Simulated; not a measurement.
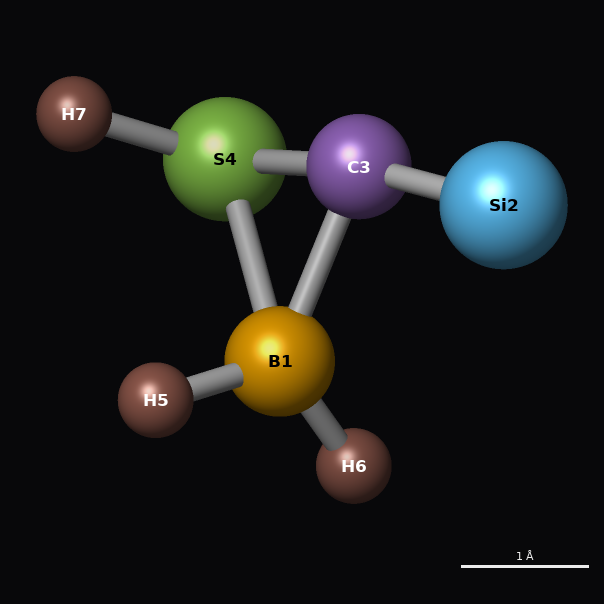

Atoms carry their numbers in the input. The computed structure is the end point of a PBE-D4/def2-SVP optimisation. No frequency run is at hand to confirm it as a minimum.

> Describe the coordination of atom 4.

S4 has 3 neighbours (B1 at 2.03, C3 at 1.72, H7 at 1.38 Å); the arrangement is trigonal pyramidal.

> What is the dihedral angle S4–B1–C3–Si2?

173° in size, that is anti.

Time and hardware: the run behind this (7 atoms in its input) took 15 s of wall time on 2 threads of Arm Neoverse V2. The host was shared, and the program was a development build.
